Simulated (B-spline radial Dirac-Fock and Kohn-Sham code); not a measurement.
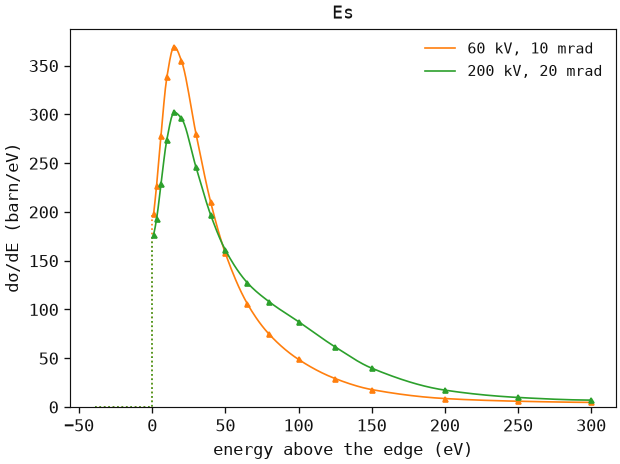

Energy-differential cross section of an inner-shell edge in electron energy loss, for the beam voltage and collection angle in the key. The figure is for atomic Es, O4 (5d3/2) edge at 147.6 eV (a computed orbital energy). Computed with a radial B-spline solver: the first Born approximation on oscillator strengths in a Dirac–Hartree–Slater potential with a Latter tail, continuum alone (no white lines or fine structure).

What partial cross section goes with a 100 eV window at 60 kV, 10 mrad?

18200 barn.

What shape has the edge at 60 kV, 10 mrad?

A delayed maximum about 15 eV above the edge; the outgoing f wave must pass a centrifugal barrier.
